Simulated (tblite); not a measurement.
# Geometry relaxation, with input and output: C2H11F2PSi3 (part 1 of 2)

The run: geometry relaxation of C2H11F2PSi3. Method and program: GFN2-xTB geometry optimisation, gas phase (tblite 0.8.0).

It belongs to a series of runs on one base structure; here: terminal F group replaced by H.

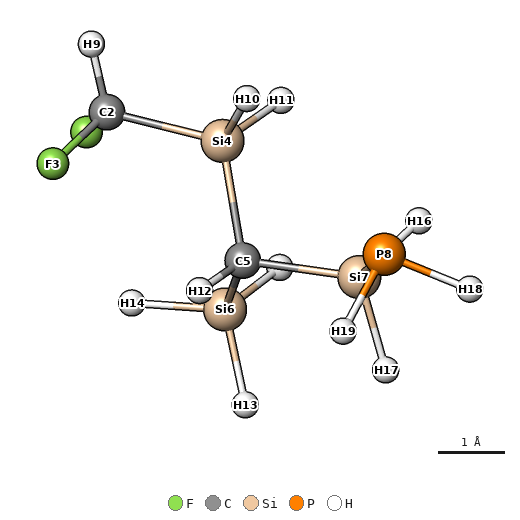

Fig. 1: The starting structure (ball-and-stick view, seen at a tilt; atoms are numbered from 1 in the order of the input). Bond lengths as drawn: C–F 1.36 to 1.38 Å, C–H 1.08 to 1.09 Å, C–Si 1.84 to 1.86 Å, H–P 1.41 Å, H–Si 1.47 to 1.49 Å and P–Si 2.23 Å.

Results in brief:

```json
{"quantity": "outcome", "value": "converged"}
{"quantity": "total energy", "value": "−735.8562 eV"}
{"quantity": "hardware", "value": "1 CPU thread, shared host"}
{"quantity": "wall time", "value": "3 s"}
{"quantity": "peak memory", "value": "0.18 GiB"}
```

Input file:
```
{"job": {"kind": "relax", "xc": "GFN2-xTB", "basis": "xTB"}, "charge": 0, "multiplicity": 1}
F     -3.134900    -1.249200    -0.277800
C     -2.832600    -0.128200     0.425900
F     -2.636800    -0.544100     1.723600
Si    -1.271600     0.620600    -0.214700
C      0.260700    -0.316100     0.250100
Si     0.207300    -1.931900    -0.635800
Si     1.712800     0.591900    -0.414800
P      2.243900     2.312500     0.908200
H     -3.678300     0.543300     0.406100
H     -1.172100     1.989200     0.353700
H     -1.361900     0.817800    -1.681400
H      0.326500    -0.467600     1.326200
H      1.449500    -2.699700    -0.365300
H     -0.897300    -2.764500    -0.126300
H      0.055500    -1.766300    -2.099700
H      1.522100     1.096500    -1.780300
H      2.932800    -0.251700    -0.389000
H      3.490700     2.595400     0.319600
H      2.774100     1.561400     1.982200
```

The first line tells a small driver script what to run in tblite; the rest is the geometry in Å.

Launch command:
```bash
OMP_NUM_THREADS=1 python <driver script> task.json out
```

The program's output:
```
step      E/eV     max force
  0    -735.38381    2.518
  1    -735.57674    1.126
  2    -735.66137    0.633
  3    -735.70006    0.605
  4    -735.74000    0.386
  5    -735.75762    0.315
  6    -735.76691    0.174
  7    -735.77324    0.177
  8    -735.78127    0.214
  9    -735.78944    0.236
 10    -735.79504    0.165
 11    -735.79877    0.161
 12    -735.80297    0.176
 13    -735.80782    0.201
 14    -735.81180    0.157
 15    -735.81397    0.091
 16    -735.81515    0.077
 17    -735.81617    0.077
 18    -735.81740    0.087
 19    -735.81896    0.112
 20    -735.82089    0.123
 21    -735.82287    0.109
 22    -735.82430    0.092
 23    -735.82516    0.059
 24    -735.82586    0.068
 25    -735.82673    0.086
 26    -735.82782    0.092
 27    -735.82883    0.081
 28    -735.82951    0.048
 29    -735.83002    0.057
 30    -735.83060    0.065
 31    -735.83133    0.090
 32    -735.83201    0.085
 33    -735.83245    0.049
 34    -735.83271    0.038
 35    -735.83295    0.040
 36    -735.83320    0.046
 37    -735.83349    0.051
 38    -735.83383    0.049
 39    -735.83422    0.042
 40    -735.83458    0.054
 41    -735.83488    0.042
 42    -735.83512    0.041
 43    -735.83539    0.042
 44    -735.83569    0.042
 45    -735.83598    0.040
 46    -735.83621    0.033
 47    -735.83642    0.029
 48    -735.83667    0.044
 49    -735.83693    0.056
 50    -735.83719    0.044
 51    -735.83742    0.034
 52    -735.83767    0.039
 53    -735.83798    0.061
 54    -735.83830    0.064
 55    -735.83856    0.045
 56    -735.83875    0.031
 57    -735.83895    0.036
 58    -735.83921    0.038
 59    -735.83955    0.058
 60    -735.83987    0.057
 61    -735.84012    0.033
 62    -735.84032    0.033
 63    -735.84051    0.035
 64    -735.84075    0.057
 65    -735.84104    0.058
 66    -735.84136    0.040
 67    -735.84167    0.037
 68    -735.84191    0.028
 69    -735.84210    0.034
 70    -735.84232    0.037
 71    -735.84257    0.063
 72    -735.84286    0.046
 73    -735.84319    0.059
 74    -735.84344    0.063
 75    -735.84380    0.050
 76    -735.84412    0.048
 77    -735.84434    0.028
 78    -735.84444    0.017
 79    -735.84451    0.022
 80    -735.84463    0.029
 81    -735.84479    0.031
 82    -735.84496    0.028
 83    -735.84508    0.024
 84    -735.84517    0.027
 85    -735.84526    0.038
 86    -735.84544    0.040
 87    -735.84578    0.051
 88    -735.84625    0.057
 89    -735.84662    0.050
 90    -735.84690    0.035
 91    -735.84708    0.029
 92    -735.84721    0.040
 93    -735.84735    0.036
 94    -735.84765    0.031
 95    -735.84805    0.037
 96    -735.84848    0.037
 97    -735.84875    0.029
 98    -735.84889    0.022
 99    -735.84899    0.019
100    -735.84913    0.026
101    -735.84930    0.032
102    -735.84947    0.042
103    -735.84964    0.045
104    -735.84982    0.039
105    -735.85005    0.041
106    -735.85027    0.033
107    -735.85048    0.029
108    -735.85059    0.026
109    -735.85070    0.023
110    -735.85095    0.030
111    -735.85129    0.044
112    -735.85168    0.043
113    -735.85203    0.042
114    -735.85232    0.044
115    -735.85266    0.041
116    -735.85307    0.065
117    -735.85339    0.076
118    -735.85372    0.043
119    -735.85388    0.024
120    -735.85395    0.024
121    -735.85404    0.024
122    -735.85416    0.026
123    -735.85430    0.031
124    -735.85446    0.035
125    -735.85460    0.028
126    -735.85470    0.019
127    -735.85478    0.015
128    -735.85486    0.022
129    -735.85496    0.029
130    -735.85510    0.031
131    -735.85524    0.029
132    -735.85535    0.024
133    -735.85544    0.023
134    -735.85552    0.025
135    -735.85561    0.032
136    -735.85573    0.028
137    -735.85583    0.028
138    -735.85591    0.020
139    -735.85594    0.015
140    -735.85597    0.013
141    -735.85599    0.010
142    -735.85602    0.013
143    -735.85605    0.016
144    -735.85609    0.021
145    -735.85613    0.018
146    -735.85617    0.010
```

Trajectory as extended XYZ (Å, eV, eV/Å), 12 of the 147 frames kept, from step=0 to step=146:
```
19
Properties=species:S:1:pos:R:3:forces:R:3 step=0 energy=-735.38381
F    -3.1349   -1.2492   -0.2778   -0.3340  -0.0820  -0.0140
C    -2.8326   -0.1282    0.4259   -0.4170  -0.9100   0.7190
F    -2.6368   -0.5441    1.7236   -0.2670   0.1200  -0.2580
Si   -1.2716    0.6206   -0.2147    1.2190   2.0570  -0.7880
C     0.2607   -0.3161    0.2501   -0.5460   0.0360   0.6010
Si    0.2073   -1.9319   -0.6358   -0.0650  -2.1680  -0.5780
Si    1.7128    0.5919   -0.4148    1.8590   0.7260  -0.1760
P     2.2439    2.3125    0.9082    0.2070   0.3060   0.3310
H    -3.6783    0.5433    0.4061   -0.5490   0.0390   0.1110
H    -1.1721    1.9892    0.3537   -0.2010  -0.1750   0.0210
H    -1.3619    0.8178   -1.6814   -0.1880  -0.2050   0.2450
H     0.3265   -0.4676    1.3262    0.0100   0.0120   0.0140
H     1.4495   -2.6997   -0.3653   -0.2200   0.2200  -0.0940
H    -0.8973   -2.7645   -0.1263    0.1450   0.1250  -0.0880
H     0.0555   -1.7663   -2.0997    0.0650   0.0630   0.3320
H     1.5221    1.0965   -1.7803   -0.0410  -0.0480   0.0910
H     2.9328   -0.2517   -0.3890   -0.2110  -0.0700  -0.1800
H     3.4907    2.5954    0.3196   -0.3920  -0.2770   0.2690
H     2.7741    1.5614    1.9822   -0.0740   0.2340  -0.5600
19
Properties=species:S:1:pos:R:3:forces:R:3 step=13 energy=-735.80782
F    -3.1356   -1.2282   -0.2928    0.0000   0.0530   0.0560
C    -2.8427   -0.1149    0.4417    0.0600   0.0220  -0.0040
F    -2.6604   -0.5477    1.7242   -0.0510  -0.0020  -0.0720
Si   -1.2399    0.7516   -0.2233    0.0400  -0.1180   0.0380
C     0.2691   -0.3217    0.1709    0.0700   0.0270   0.0480
Si    0.1891   -2.0613   -0.6358   -0.0100   0.1460   0.0670
Si    1.8470    0.5920   -0.3959   -0.0770  -0.0540  -0.0700
P     2.2294    2.3569    0.9190   -0.0520   0.0350   0.0330
H    -3.7466    0.5120    0.4385    0.0500  -0.0700   0.0330
H    -1.2461    2.0749    0.4017    0.0060   0.0300   0.0290
H    -1.4504    0.8227   -1.6680   -0.0540   0.0660  -0.0660
H     0.3222   -0.4619    1.2555   -0.0200   0.0050  -0.0430
H     1.4500   -2.7519   -0.3743    0.0640  -0.0580   0.0550
H    -0.9185   -2.8429   -0.1168   -0.0740  -0.0650   0.0630
H     0.0676   -1.8219   -2.0658   -0.0340  -0.0470  -0.1920
H     1.6013    1.1277   -1.7389    0.0690   0.0180  -0.0420
H     3.0062   -0.3104   -0.4560   -0.0120  -0.0150   0.0100
H     3.4733    2.6195    0.3789    0.0080   0.0190  -0.0020
H     2.7752    1.6146    1.9476    0.0150   0.0070   0.0590
19
Properties=species:S:1:pos:R:3:forces:R:3 step=27 energy=-735.82883
F    -3.1291   -1.2245   -0.2949   -0.0020   0.0170  -0.0370
C    -2.8217   -0.1220    0.4475   -0.0040   0.0040  -0.0040
F    -2.6408   -0.5776    1.7195    0.0360   0.0170   0.0160
Si   -1.2391    0.7637   -0.2322    0.0140   0.0160  -0.0220
C     0.2750   -0.3150    0.1114    0.0270   0.0140   0.0060
Si    0.1738   -2.0741   -0.6450   -0.0120  -0.0340  -0.0330
Si    1.8634    0.5930   -0.4231    0.0550   0.0560   0.0200
P     2.1940    2.3528    0.9348   -0.0160  -0.0590  -0.0500
H    -3.7204    0.5082    0.4606   -0.0260  -0.0190   0.0210
H    -1.2234    2.0681    0.4409   -0.0010  -0.0370   0.0020
H    -1.5170    0.9131   -1.6651    0.0130   0.0080   0.0240
H     0.3377   -0.4545    1.1947   -0.0300   0.0040   0.0340
H     1.4302   -2.7668   -0.3329   -0.0220   0.0100  -0.0110
H    -0.9332   -2.8328   -0.0753    0.0010   0.0070   0.0170
H     0.0328   -1.9348   -2.0958    0.0060  -0.0070   0.0190
H     1.7143    1.1486   -1.7725   -0.0110   0.0000  -0.0140
H     3.0032   -0.3361   -0.4438    0.0110   0.0110   0.0250
H     3.4336    2.6643    0.4048   -0.0250  -0.0030   0.0240
H     2.7570    1.6357    1.9770   -0.0120  -0.0050  -0.0370
19
Properties=species:S:1:pos:R:3:forces:R:3 step=40 energy=-735.83458
F    -3.1229   -1.2078   -0.3160   -0.0200   0.0150  -0.0220
C    -2.8070   -0.1185    0.4421    0.0160  -0.0110   0.0040
F    -2.5814   -0.5979    1.6994    0.0000  -0.0010   0.0030
Si   -1.2322    0.7778   -0.2438    0.0300  -0.0090   0.0220
C     0.2787   -0.3117    0.0912    0.0230  -0.0060  -0.0080
Si    0.1599   -2.0810   -0.6458    0.0010   0.0200   0.0330
Si    1.8760    0.5900   -0.4356   -0.0130  -0.0380  -0.0360
P     2.1513    2.3464    0.9252   -0.0010   0.0120   0.0100
H    -3.7136    0.4994    0.4978    0.0160  -0.0170   0.0010
H    -1.2047    2.0526    0.4790   -0.0060   0.0210  -0.0110
H    -1.5132    0.9645   -1.6698    0.0050   0.0050   0.0080
H     0.3341   -0.4416    1.1783   -0.0100  -0.0110  -0.0230
H     1.4116   -2.7780   -0.3313    0.0080   0.0000  -0.0060
H    -0.9438   -2.8124   -0.0359   -0.0080  -0.0070  -0.0070
H     0.0130   -1.9787   -2.0982   -0.0120   0.0140   0.0140
H     1.7487    1.1272   -1.7954   -0.0040  -0.0110   0.0000
H     3.0267   -0.3263   -0.4101   -0.0130   0.0060   0.0040
H     3.3928    2.6902    0.4256    0.0010   0.0110  -0.0120
H     2.7163    1.6153    1.9538   -0.0130   0.0060   0.0260
19
Properties=species:S:1:pos:R:3:forces:R:3 step=53 energy=-735.83798
F    -3.1205   -1.1763   -0.3578   -0.0150   0.0280  -0.0110
C    -2.7836   -0.1211    0.4391    0.0150   0.0010  -0.0050
F    -2.5411   -0.6537    1.6718   -0.0130   0.0050  -0.0020
Si   -1.2116    0.7896   -0.2350   -0.0220   0.0020  -0.0050
C     0.2878   -0.3159    0.0954   -0.0230  -0.0050   0.0030
Si    0.1464   -2.0851   -0.6319   -0.0060  -0.0110  -0.0240
Si    1.8815    0.5738   -0.4486    0.0130   0.0440   0.0400
P     2.1137    2.3463    0.9053    0.0140  -0.0060  -0.0200
H    -3.6828    0.5027    0.5340    0.0170  -0.0340   0.0040
H    -1.2005    2.0703    0.4796    0.0150  -0.0110   0.0110
H    -1.4867    0.9962   -1.6600    0.0030  -0.0190   0.0090
H     0.3475   -0.4438    1.1814    0.0030   0.0040   0.0150
H     1.4038   -2.7852   -0.3412   -0.0240   0.0070  -0.0070
H    -0.9555   -2.8166   -0.0165    0.0180   0.0080   0.0010
H    -0.0265   -1.9658   -2.0806   -0.0010  -0.0100   0.0110
H     1.7534    1.0838   -1.8174    0.0070   0.0050  -0.0050
H     3.0398   -0.3279   -0.3950    0.0120  -0.0200  -0.0040
H     3.3613    2.7064    0.4334    0.0020   0.0020  -0.0110
H     2.6638    1.6315    1.9545   -0.0160   0.0080   0.0000
19
Properties=species:S:1:pos:R:3:forces:R:3 step=66 energy=-735.84136
F    -3.1297   -1.1204   -0.4254   -0.0110   0.0190  -0.0230
C    -2.7656   -0.1248    0.4339   -0.0140  -0.0330   0.0140
F    -2.5127   -0.7446    1.6231   -0.0010   0.0240   0.0090
Si   -1.1921    0.7974   -0.2187   -0.0350  -0.0150   0.0110
C     0.2980   -0.3195    0.1042   -0.0010   0.0090   0.0050
Si    0.1264   -2.0830   -0.6292    0.0050  -0.0030   0.0070
Si    1.8944    0.5640   -0.4439    0.0010  -0.0200  -0.0150
P     2.0898    2.3739    0.8580    0.0090   0.0280   0.0150
H    -3.6563    0.4993    0.5864    0.0180  -0.0110  -0.0010
H    -1.1666    2.0692    0.5100   -0.0100   0.0000   0.0020
H    -1.4635    0.9960   -1.6434   -0.0030   0.0240  -0.0200
H     0.3581   -0.4497    1.1902    0.0190  -0.0070  -0.0010
H     1.3825   -2.7918   -0.3678    0.0190  -0.0140  -0.0040
H    -0.9615   -2.8061    0.0164   -0.0160  -0.0070   0.0120
H    -0.0840   -1.9680   -2.0711   -0.0020   0.0060  -0.0200
H     1.7830    1.0516   -1.8234   -0.0030  -0.0070   0.0040
H     3.0461   -0.3465   -0.3719    0.0110   0.0100   0.0180
H     3.3561    2.7178    0.4277    0.0150  -0.0110  -0.0070
H     2.5878    1.6946    1.9554   -0.0010   0.0080  -0.0050
```

Hardware: one thread of Intel Xeon Platinum 8259CL. The machine was shared with other jobs.
